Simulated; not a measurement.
# ZrTlS2: a trial structure relaxed

Aim: relax ZrTlS2 from this start, random cell with space group Pmmn (No. 59), and see where it ends.

Method: DFT PBE, scalar-relativistic, plane waves, PAW.

### Step 1. The system as given

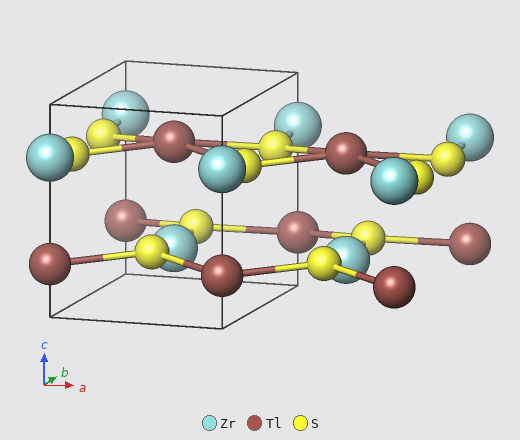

The starting structure, seen slightly off an axis (zirconium light teal, thallium brown, sulfur yellow). 2×1×1 cells are drawn. Atoms on the faces are drawn again on the opposite ones.

As a file:

```cif
data_structure
_symmetry_space_group_name_H-M 'P 1'
_symmetry_Int_Tables_number 1
_cell_length_a 5.1167
_cell_length_b 6.5576
_cell_length_c 6.1063
_cell_angle_alpha 90.000
_cell_angle_beta 90.000
_cell_angle_gamma 90.000
_cell_volume 204.89
loop_
_atom_site_label
_atom_site_type_symbol
_atom_site_fract_x
_atom_site_fract_y
_atom_site_fract_z
_atom_site_occupancy
Zr1 Zr 0.00000 0.00000 0.75000 1
Zr2 Zr 0.50000 0.50000 0.25000 1
Tl1 Tl 0.50000 0.50000 0.75000 1
Tl2 Tl 0.00000 0.00000 0.25000 1
S1 S 0.00000 0.29249 0.70751 1
S2 S 0.00000 0.70751 0.70751 1
S3 S 0.50000 0.20751 0.29249 1
S4 S 0.50000 0.79249 0.29249 1
```

### Step 2. Coarse relaxation

The input, input.yaml:

```yaml
crystal:
  lattice:
    - [5.1167342711, 0.0, 0.0]
    - [0.0, 6.5575965185, 0.0]
    - [0.0, 0.0, 6.1063362748]
  atoms:
    - { symbol: Zr, position: [0.0, 0.0, 0.75] }
    - { symbol: Zr, position: [0.5, 0.5, 0.25] }
    - { symbol: Tl, position: [0.5, 0.5, 0.75] }
    - { symbol: Tl, position: [0.0, 0.0, 0.25] }
    - { symbol: S, position: [0.0, 0.2924854259, 0.7075145741] }
    - { symbol: S, position: [0.0, 0.7075145741, 0.7075145741] }
    - { symbol: S, position: [0.5, 0.2075145741, 0.2924854259] }
    - { symbol: S, position: [0.5, 0.7924854259, 0.2924854259] }
basis:
  ecutwfc: 420
kpoints:
  mp_grid: { grid: [4, 4, 4] }
hamiltonian:
  xc: pbe
scf:
  occupations: { method: gaussian, width: 0.1 }
  lower_state_search: "off"
output:
  forces: true
  stress: true
  eigenvalues: true
relax:
  adjacent_minimum: "off"
  f_tol: 0.04
  max_steps: 70
  cell: { stress_tol: 0.4 }
```

The run is started by

```bash
$ dft run input.yaml --threads 1 --pin off --max-ram 2560MiB --backend cpu --events-out ev --progress --plain --runs-dir out
```

The log of the run:

```text
Warning: RAYON_NUM_THREADS=1 ignored (pool sized by the plan → 1); use --threads N
Engine: dft, aarch64-unknown-linux-gnu
Pseudopotentials: kind: paw
Pseudopotential: Zr, paw, valence charge 12, recommended cutoff 420 eV (normal), Zr.paw
Pseudopotential: Tl, paw, valence charge 13, recommended cutoff 420 eV (normal), Tl.paw
Pseudopotential: S, paw, valence charge 6, recommended cutoff 420 eV (normal), S.paw
Functional definition: PBE
  parameter kappa = 0.804
  parameter beta = 0.06672455060314922
  exchange = pbe_x(kappa = kappa, mu = beta*pi^2/3)
  correlation = pbe_c(beta = beta)
Crystal: 8 atoms, lattice volume = 204.889 Å³
Basis set: ecut = 420 eV, 4009 PW (Γ), exchange–correlation on 72×90×90 points (8 copies of the dense FFT grid, shifted against one another)
Bands: 45, of which v1, the nominal top of the filled ones, is band 37 counted from 1 (36 counted from 0)
Symmetry: 8 space group operations
Space group: Pmmn (ITA 59), of the structure as read, at distance tolerance 5.9e-5 Å
k-points: 27 of 64
Non-local potential: Zr, projectors of the file, l = 0: 3, l = 1: 2, l = 2: 2, l = 3: 2
Non-local potential: Tl, projectors of the file, l = 0: 2, l = 1: 2, l = 2: 2, l = 3: 1
Non-local potential: S, projectors of the file, l = 0: 2, l = 1: 2, l = 2: 2
PAW form: soft (Blöchl's): semilocal exchange-correlation on the pseudo side does not see the compensation charge
PAW one-centre angular grid: Zr, 590 points (default); XC on 64 Gauss nodes
PAW one-centre angular grid: Tl, 590 points (default); XC on 64 Gauss nodes
PAW one-centre angular grid: S, 110 points (default); XC on 64 Gauss nodes
Initial density: superposition of atomic densities (neutral atoms: chi_scale 0, normalization atom), corrected by the library's trained network
Initial wavefunctions: pseudopotential atomic-orbital guess
Functional: x = pbe(κ = 0.804, μ = 0.2195149727645171), c = pbe(β = 0.06672455060314922)
SCF iter   1: F=—  HF=-34854.173167 eV  |F-HF|=—  |Δ(HF+E_count)|=         —  Δρ=1.11e-2  dr2=3.12e-1  ethr=1.77e-3  ⟨swp⟩=6.2  Hψ=4964  notcnv=0
preconditioner: auto → LDOS  [metal: Δε(μ)=0.056 eV  Ē_g=9.078 eV  σ=0.100 eV  W_gap=0.29  n_scr=42 (ndim 8)  ℏωp=19.8 eV  f_vac=0.036  D(μ)=3.79/eV (n_scr^D=18)  β→1.0]
SCF iter   2: F=—  HF=-34854.104895 eV  |F-HF|=—  |Δ(HF+E_count)|=   6.83e-2  Δρ=4.67e-3  dr2=6.99e-2  ethr=4.21e-4  ⟨swp⟩=2.7  Hψ=2499  notcnv=0  defer=41
SCF iter   3: F=—  HF=-34854.096108 eV  |F-HF|=—  |Δ(HF+E_count)|=   8.79e-3  Δρ=1.77e-3  dr2=1.58e-2  ethr=9.45e-5  ⟨swp⟩=2.0  Hψ=2319  notcnv=0  defer=41
SCF iter   4: F=—  HF=-34854.093258 eV  |F-HF|=—  |Δ(HF+E_count)|=   2.85e-3  Δρ=5.81e-4  dr2=1.42e-3  ethr=2.14e-5  ⟨swp⟩=2.0  Hψ=1526  notcnv=0  defer=41
SCF iter   5: F=—  HF=-34854.093184 eV  |F-HF|=—  |Δ(HF+E_count)|=   7.36e-5  Δρ=1.79e-4  dr2=1.47e-4  ethr=1.92e-6  ⟨swp⟩=2.0  Hψ=2063  notcnv=0  defer=41
SCF iter   6: F=—  HF=-34854.093220 eV  |F-HF|=—  |Δ(HF+E_count)|=   3.57e-5  Δρ=6.21e-5  dr2=1.71e-5  ethr=1.98e-7  ⟨swp⟩=2.3  Hψ=2107  notcnv=0  defer=41
SCF iter   7: F=—  HF=-34854.093426 eV  |F-HF|=—  |Δ(HF+E_count)|=   2.06e-4  Δρ=2.07e-5  dr2=1.29e-6  ethr=2.31e-8  ⟨swp⟩=2.1  Hψ=2014  notcnv=0  defer=41
SCF iter   8: F=-34854.093427 eV  HF=-34854.093427 eV  |F-HF|=1.39e-7  |Δ(HF+E_count)|=   6.51e-7  Δρ=6.73e-6  dr2=8.50e-8  ethr=1.35e-10  ⟨swp⟩=8.3  Hψ=5871  notcnv=0
SCF 1 converged in 8 iterations: F = -34854.093427 eV  dr2 = 8.50e-8
relax step   1: F+E_penalty+E_count = -34854.09342695 eV  Δ(F+E_penalty+E_count) = +0.000e0 eV  max|allowed force component| = 1.219e1 eV/Å  Δτ_max = 0.0000 Å  P = +32.303 GPa  Ω = 204.889 Å³  (8 SCF iters, dr2 threshold 1.00e-7 eV, accepted)
[... from here on, the SCF cycles and remarks between the steps are left out ...]
relax step   2: F+E_penalty+E_count = -34861.67486236 eV  Δ(F+E_penalty+E_count) = -7.581e0 eV  max|allowed force component| = 1.476e0 eV/Å  Δτ_max = 0.1516 Å  P = +12.238 GPa  Ω = 217.128 Å³  energy of the carried Pulay correction = -2.737e-3 eV  (8 SCF iters, dr2 threshold 8.00e-7 eV, accepted)
relax step   3: F+E_penalty+E_count = -34863.20405587 eV  Δ(F+E_penalty+E_count) = -1.529e0 eV  max|allowed force component| = 8.543e-1 eV/Å  Δτ_max = 0.0458 Å  P = +5.905 GPa  Ω = 236.011 Å³  energy of the carried Pulay correction = -6.662e-3 eV  (8 SCF iters, dr2 threshold 8.00e-7 eV, accepted)
relax step   4: F+E_penalty+E_count = -34864.21459488 eV  Δ(F+E_penalty+E_count) = -1.011e0 eV  max|allowed force component| = 6.108e-1 eV/Å  Δτ_max = 0.0889 Å  P = +2.065 GPa  Ω = 247.376 Å³  energy of the carried Pulay correction = -8.868e-3 eV  (8 SCF iters, dr2 threshold 8.00e-7 eV, accepted)
relax step   5: F+E_penalty+E_count = -34864.76246574 eV  Δ(F+E_penalty+E_count) = -5.479e-1 eV  max|allowed force component| = 8.929e-1 eV/Å  Δτ_max = 0.1936 Å  P = -1.258 GPa  Ω = 257.667 Å³  energy of the carried Pulay correction = -1.077e-2 eV  (8 SCF iters, dr2 threshold 8.00e-7 eV, accepted)
relax step   6: F+E_penalty+E_count = -34865.27273982 eV  Δ(F+E_penalty+E_count) = -5.103e-1 eV  max|allowed force component| = 7.384e-1 eV/Å  Δτ_max = 0.1977 Å  P = -1.882 GPa  Ω = 262.661 Å³  energy of the carried Pulay correction = -1.167e-2 eV  (8 SCF iters, dr2 threshold 8.00e-7 eV, accepted)
relax step   7: F+E_penalty+E_count = -34865.84242029 eV  Δ(F+E_penalty+E_count) = -5.697e-1 eV  max|allowed force component| = 5.658e-1 eV/Å  Δτ_max = 0.1955 Å  P = -2.022 GPa  Ω = 264.081 Å³  energy of the carried Pulay correction = -1.192e-2 eV  (8 SCF iters, dr2 threshold 8.00e-7 eV, accepted)
relax step   8: F+E_penalty+E_count = -34866.41304037 eV  Δ(F+E_penalty+E_count) = -5.706e-1 eV  max|allowed force component| = 6.607e-1 eV/Å  Δτ_max = 0.1949 Å  P = -2.023 GPa  Ω = 262.657 Å³  energy of the carried Pulay correction = -1.167e-2 eV  (8 SCF iters, dr2 threshold 8.00e-7 eV, accepted)
relax step   9: F+E_penalty+E_count = -34866.96943058 eV  Δ(F+E_penalty+E_count) = -5.564e-1 eV  max|allowed force component| = 5.511e-1 eV/Å  Δτ_max = 0.1949 Å  P = -1.989 GPa  Ω = 258.279 Å³  energy of the carried Pulay correction = -1.088e-2 eV  (8 SCF iters, dr2 threshold 8.00e-7 eV, accepted)
relax step  10: F+E_penalty+E_count = -34867.53553103 eV  Δ(F+E_penalty+E_count) = -5.661e-1 eV  max|allowed force component| = 5.163e-1 eV/Å  Δτ_max = 0.1945 Å  P = -1.679 GPa  Ω = 249.059 Å³  energy of the carried Pulay correction = -9.185e-3 eV  (8 SCF iters, dr2 threshold 8.00e-7 eV, accepted)
relax step  11: F+E_penalty+E_count = -34868.30096350 eV  Δ(F+E_penalty+E_count) = -7.654e-1 eV  max|allowed force component| = 7.337e-1 eV/Å  Δτ_max = 0.1952 Å  P = -1.792 GPa  Ω = 235.506 Å³  energy of the carried Pulay correction = -6.561e-3 eV  (7 SCF iters, dr2 threshold 8.00e-7 eV, accepted)
relax step  12: F+E_penalty+E_count = -34869.32702603 eV  Δ(F+E_penalty+E_count) = -1.026e0 eV  max|allowed force component| = 1.046e0 eV/Å  Δτ_max = 0.1954 Å  P = -1.772 GPa  Ω = 220.957 Å³  energy of the carried Pulay correction = -3.561e-3 eV  (8 SCF iters, dr2 threshold 8.00e-7 eV, accepted)
relax step  13: F+E_penalty+E_count = -34870.38015431 eV  Δ(F+E_penalty+E_count) = -1.053e0 eV  max|allowed force component| = 1.096e0 eV/Å  Δτ_max = 0.1954 Å  P = -0.722 GPa  Ω = 206.333 Å³  energy of the carried Pulay correction = -3.315e-4 eV  (8 SCF iters, dr2 threshold 8.00e-7 eV, accepted)
relax step  14: F+E_penalty+E_count = -34871.18240193 eV  Δ(F+E_penalty+E_count) = -8.022e-1 eV  max|allowed force component| = 7.424e-1 eV/Å  Δτ_max = 0.1587 Å  P = +2.281 GPa  Ω = 191.665 Å³  energy of the carried Pulay correction = +3.147e-3 eV  (8 SCF iters, dr2 threshold 8.00e-7 eV, accepted)
relax step  15: F+E_penalty+E_count = -34871.81307455 eV  Δ(F+E_penalty+E_count) = -6.307e-1 eV  max|allowed force component| = 4.870e-1 eV/Å  Δτ_max = 0.0614 Å  P = +0.809 GPa  Ω = 192.508 Å³  energy of the carried Pulay correction = +2.940e-3 eV  (6 SCF iters, dr2 threshold 8.00e-7 eV, accepted)
relax step  16: F+E_penalty+E_count = -34872.41586728 eV  Δ(F+E_penalty+E_count) = -6.028e-1 eV  max|allowed force component| = 2.684e-1 eV/Å  Δτ_max = 0.0764 Å  P = +1.132 GPa  Ω = 188.265 Å³  energy of the carried Pulay correction = +3.990e-3 eV  (6 SCF iters, dr2 threshold 8.00e-7 eV, accepted)
relax step  17: F+E_penalty+E_count = -34872.72223341 eV  Δ(F+E_penalty+E_count) = -3.064e-1 eV  max|allowed force component| = 1.994e-1 eV/Å  Δτ_max = 0.0671 Å  P = +0.720 GPa  Ω = 186.478 Å³  energy of the carried Pulay correction = +4.439e-3 eV  (6 SCF iters, dr2 threshold 8.00e-7 eV, accepted)
relax step  18: F+E_penalty+E_count = -34872.72923262 eV  Δ(F+E_penalty+E_count) = -6.999e-3 eV  max|allowed force component| = 5.981e-1 eV/Å  Δτ_max = 0.0808 Å  P = +2.135 GPa  Ω = 188.804 Å³  energy of the carried Pulay correction = +3.855e-3 eV  (7 SCF iters, dr2 threshold 8.00e-7 eV, accepted)
relax step  19: F+E_penalty+E_count = -34872.39800916 eV  Δ(F+E_penalty+E_count) = +3.312e-1 eV  max|allowed force component| = 4.908e-1 eV/Å  Δτ_max = 0.0950 Å  P = -5.843 GPa  Ω = 203.518 Å³  energy of the carried Pulay correction = +3.168e-4 eV  (8 SCF iters, dr2 threshold 8.00e-7 eV, rejected (line search))
relax step  20: F+E_penalty+E_count = -34872.82945594 eV  Δ(F+E_penalty+E_count) = -1.002e-1 eV  max|allowed force component| = 3.152e-2 eV/Å  Δτ_max = 0.0419 Å  P = +0.158 GPa  Ω = 190.080 Å³  energy of the carried Pulay correction = +3.538e-3 eV  (9 SCF iters, accepted)
relax step  21: F+E_penalty+E_count = -34873.02731070 eV  Δ(F+E_penalty+E_count) = -1.979e-1 eV  max|allowed force component| = 3.265e-2 eV/Å  Δτ_max = 0.0000 Å  P = +1.392 GPa  Ω = 190.080 Å³  stress off target by 3.78e0 GPa  SCF on the basis re-selected at this cell (its energy is not comparable with the rows above)  (7 SCF iters)
relax step  22: F+E_penalty+E_count = -34873.09784381 eV  Δ(F+E_penalty+E_count) = -7.053e-2 eV  max|allowed force component| = 2.724e-2 eV/Å  Δτ_max = 0.0164 Å  P = +0.889 GPa  Ω = 192.965 Å³  energy of the carried Pulay correction = -4.187e-4 eV  (6 SCF iters, dr2 threshold 8.00e-7 eV, accepted)
relax step  23: F+E_penalty+E_count = -34873.16665948 eV  Δ(F+E_penalty+E_count) = -6.882e-2 eV  max|allowed force component| = 4.505e-2 eV/Å  Δτ_max = 0.0303 Å  P = +0.274 GPa  Ω = 197.199 Å³  energy of the carried Pulay correction = -1.025e-3 eV  (6 SCF iters, dr2 threshold 8.00e-7 eV, accepted)
relax step  24: F+E_penalty+E_count = -34873.19983211 eV  Δ(F+E_penalty+E_count) = -3.317e-2 eV  max|allowed force component| = 1.025e-1 eV/Å  Δτ_max = 0.0485 Å  P = -0.211 GPa  Ω = 202.621 Å³  energy of the carried Pulay correction = -1.770e-3 eV  (7 SCF iters, dr2 threshold 8.00e-7 eV, accepted)
relax step  25: F+E_penalty+E_count = -34873.22409983 eV  Δ(F+E_penalty+E_count) = -2.427e-2 eV  max|allowed force component| = 6.856e-2 eV/Å  Δτ_max = 0.0773 Å  P = +0.259 GPa  Ω = 202.493 Å³  energy of the carried Pulay correction = -1.732e-3 eV  (7 SCF iters, dr2 threshold 6.57e-7 eV, accepted)
relax step  26: F+E_penalty+E_count = -34873.23505280 eV  Δ(F+E_penalty+E_count) = -1.095e-2 eV  max|allowed force component| = 6.219e-2 eV/Å  Δτ_max = 0.1493 Å  P = +0.547 GPa  Ω = 205.937 Å³  energy of the carried Pulay correction = -2.198e-3 eV  (8 SCF iters, dr2 threshold 2.94e-7 eV, accepted)
relax step  27: F+E_penalty+E_count = -34873.23964592 eV  Δ(F+E_penalty+E_count) = -4.593e-3 eV  max|allowed force component| = 7.218e-2 eV/Å  Δτ_max = 0.0189 Å  P = -0.241 GPa  Ω = 208.766 Å³  energy of the carried Pulay correction = -2.594e-3 eV  (6 SCF iters, dr2 threshold 8.00e-7 eV, accepted)
relax step  28: F+E_penalty+E_count = -34873.24063820 eV  Δ(F+E_penalty+E_count) = -9.923e-4 eV  max|allowed force component| = 3.483e-2 eV/Å  Δτ_max = 0.0076 Å  P = +0.028 GPa  Ω = 208.764 Å³  energy of the carried Pulay correction = -2.594e-3 eV  (6 SCF iters, dr2 threshold 3.26e-7 eV, accepted)
relax step  29: F+E_penalty+E_count = -34873.24639896 eV  Δ(F+E_penalty+E_count) = -5.761e-3 eV  max|allowed force component| = 3.433e-2 eV/Å  Δτ_max = 0.0000 Å  P = +0.059 GPa  Ω = 208.764 Å³  stress off target by 1.86e-1 GPa  SCF on the basis re-selected at this cell (its energy is not comparable with the rows above)  (5 SCF iters)
basis re-selected at this cell: Δ(F+E_penalty+E_count) = -5.761e-3 eV, ΔP = +0.031 GPa vs the last step (what re-selecting the basis moved, of the pressure what is left beyond the Pulay correction that the steps carried, after the strain that the cell walked since its last selection, with what the two solves' SCF thresholds leave and, on support functions, any second-order correction that the steps lacked; it is no measure of the basis error at this ecutwfc). The dense FFT grid was sized anew with the basis: this SCF ran on 24×45×64 points, the steps before it on 24×45×54, so part of this shift can come from that change (see relax.cell in the input reference). This SCF's stress stands 1.86e-1 GPa from its target on what of the cell is left free (relax.cell.stress_tol is 4.00e-1 GPa) and its largest allowed force component is 3.43e-2 eV/Å (relax.f_tol is 4.00e-2 eV/Å): within both
SCF converged after 5 iterations
Free energy (F): -34873.246399 eV
Harris-Foulkes:  -34873.246399 eV  (|F-HF|=1.44e-9)
Internal energy: -34873.231385 eV  (E = F + TS)
E sigma→0 (E₀):  -34873.238892 eV
Entropy (-TS):   -0.015014 eV (-1.877 meV/atom)
Fermi energy:    8.227391 eV
--- Per-component energies (eV) ---
  E_band       = -370.921212
  E_kinetic    = 1760.032261
  E_local      = -4579.717285  (includes V_loc(G=0)·N_el)
  E_nonlocal   = 905.728582
  E_hartree    = 1641.353050
  E_xc         = -1175.142544
  E_vxc        = -1017.878464  (∫ρ·V_xc dr)
  E_paw        = -28634.826899  (= ΣΔE_a)
  E_vpaw       = -721.792874  (= ΣTr[D̂ρ^β])
  E_aug_tail   = 0.000122  (compensation charges beyond the density's cutoff)
  E_ewald      = -4790.658671
  E_smearing   = -0.015014  (= −TS)
  E_closure    = -0.000000  (closes the sum)
  Σ components = -34873.246399   (vs F -34873.246399, Δ=0.00e0)
--- Forces (eV/Å), atoms counted from 1 ---
  atom   1  Zr     0.00000000     0.00000000    -0.00328234
  atom   2  Zr     0.00000000     0.00000000     0.00328234
  atom   3  Tl     0.00000000     0.00000000    -0.00722530
  atom   4  Tl     0.00000000     0.00000000     0.00722530
  atom   5  S      0.00000000     0.00314303    -0.03432933
  atom   6  S      0.00000000    -0.00314303    -0.03432933
  atom   7  S     -0.00000000    -0.00314303     0.03432933
  atom   8  S      0.00000000     0.00314303     0.03432933
  max |Σ_I F_I| component: 1.39e-17 eV/Å
--- Stress (GPa, compression-positive) ---
        0.060422       0.000000       0.000000
        0.000000      -0.068482       0.000000
        0.000000       0.000000       0.185726
  P = ⅓ Tr σ = 0.0592 GPa (0.592 kbar)
--- Band table (eV; the first three rows and the last of 27) ---
  k-point 0: bands = ["-41.5620", "-41.5505", "-19.7342", "-19.6498", "-19.6217", "-19.5464", "-19.5169", "-19.4840", "-5.7918", "-4.9440", "-4.4791", "-4.4161", "-3.5317", "-3.4625", "-3.4129", "-3.3234", "-3.3114", "-3.2939", "-3.2874", "-3.2304", "-3.2195", "-3.1480", "0.4538", "1.8133", "3.0610", "3.3029", "3.7657", "3.8290", "4.3736", "4.6277", "5.4882", "5.6881", "5.9326", "6.0090", "6.0541", "7.0205", "7.9672", "8.0305", "8.2445", "8.9114", "9.3152", "10.5166", "10.8898", "11.2353", "11.3027"]
[... 3 lines left out ...]
--- Relaxed structure (27 steps of the walk, 26 accepted, 2 SCFs on fresh bases) ---
  F+E_penalty+E_count = -34873.24639896 eV   max|allowed force component| = 3.433e-2 eV/Å   (the final SCF, on the basis selected at the relaxed cell)
  cell:  # Å, volume = 208.7636 Å³
    - [3.555503472464725, 0.0, 0.0]
    - [0.0, 6.486955943428857, 0.0]
    - [0.0, 0.0, 9.051337208299389]
  atoms:
    - { symbol: Zr, position: [2.9718555071588795e-35, -5.611066665190834e-19, 1.0537462506061406] }
    - { symbol: Zr, position: [0.5, 0.5, -0.053746250606140675] }
    - { symbol: Tl, position: [0.5, 0.5, 0.4559266013213711] }
    - { symbol: Tl, position: [7.075846445616381e-36, -5.611066665190832e-19, 0.5440733986786289] }
    - { symbol: S, position: [2.3249209749882394e-35, 0.25674292117296216, 0.8353451109038106] }
    - { symbol: S, position: [2.4443833175765676e-36, 0.7432570788270378, 0.8353451109038106] }
    - { symbol: S, position: [0.5, 0.24325707882703787, 0.16465488909619] }
    - { symbol: S, position: [0.5, 0.7567429211729622, 0.16465488909619] }
```

Run time: 10 min. Hardware: 1 thread of Arm Neoverse V1, shared host; peak memory 0.56 GiB.

Relaxation path:

```
step  E - E(step 1) (eV/cell)  largest force component (eV/Å)  pressure (GPa)  volume (Å³)
   1                   0.0000                         12.1871           32.30       204.89
   2                  -7.5814                          1.4759           12.24       217.13
   3                  -9.1106                          0.8543            5.90       236.01
   4                 -10.1212                          0.6108            2.06       247.38
   5                 -10.6690                          0.8929           -1.26       257.67
   6                 -11.1793                          0.7384           -1.88       262.66
   7                 -11.7490                          0.5658           -2.02       264.08
   8                 -12.3196                          0.6607           -2.02       262.66
   9                 -12.8760                          0.5511           -1.99       258.28
  10                 -13.4421                          0.5163           -1.68       249.06
  11                 -14.2075                          0.7337           -1.79       235.51
  12                 -15.2336                          1.0458           -1.77       220.96
  13                 -16.2867                          1.0961           -0.72       206.33
  14                 -17.0890                          0.7424            2.28       191.67
  15                 -17.7196                          0.4870            0.81       192.51
  16                 -18.3224                          0.2684            1.13       188.27
  17                 -18.6288                          0.1994            0.72       186.48
  18                 -18.6358                          0.5981            2.13       188.80
  19                 -18.3046                          0.4908           -5.84       203.52
  20                 -18.7360                          0.0315            0.16       190.08
  21                 -18.9339                          0.0327            1.39       190.08
  22                 -19.0044                          0.0272            0.89       192.97
  23                 -19.0732                          0.0450            0.27       197.20
  24                 -19.1064                          0.1025           -0.21       202.62
  25                 -19.1307                          0.0686            0.26       202.49
  26                 -19.1416                          0.0622            0.55       205.94
  27                 -19.1462                          0.0722           -0.24       208.77
  28                 -19.1472                          0.0348            0.03       208.76
  29                 -19.1530                          0.0343            0.06       208.76
```

Step 1 is the start. Steps 21, 29 each repeat the geometry before them on a plane-wave basis chosen anew, so the energy can jump there without any move. Step 19 was tried and not accepted.

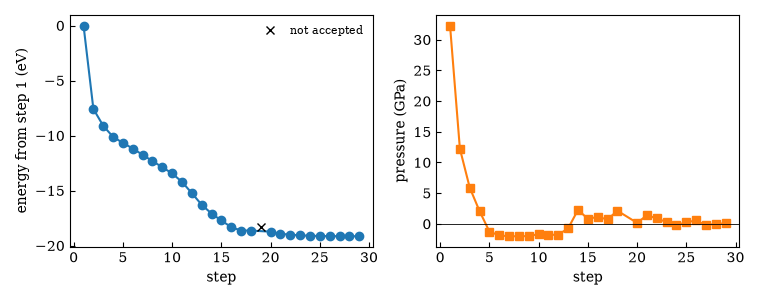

Energy and pressure along the relaxation.

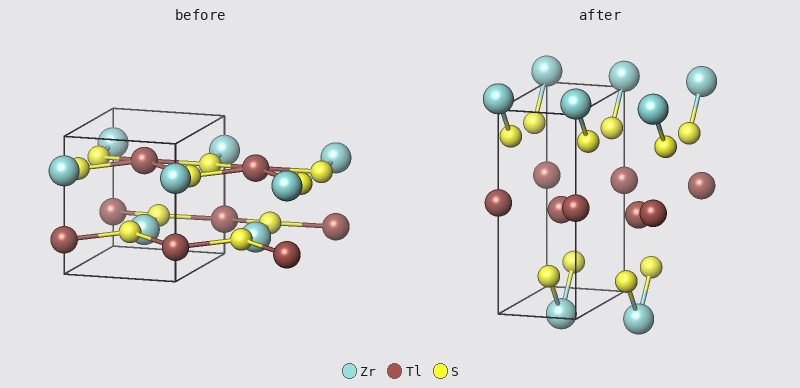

Before and after, at one scale.

|  | before | after | change |
| --- | --- | --- | --- |
| a (Å) | 5.117 | 3.556 | -30.5 % |
| b (Å) | 6.558 | 6.487 | -1.1 % |
| c (Å) | 6.106 | 9.051 | +48.2 % |
| volume (Å³/atom) | 25.61 | 26.10 | +1.9 % |
| shortest distance (Å) | 1.935 | 2.580 | +33.3 % |
| space group (0.01 Å) | Pmmn | Pmmn | same |

Forces and stress were held to the start's 8 operations: a distortion of lower symmetry was not tested.

(Continued in part 2 of 3.)
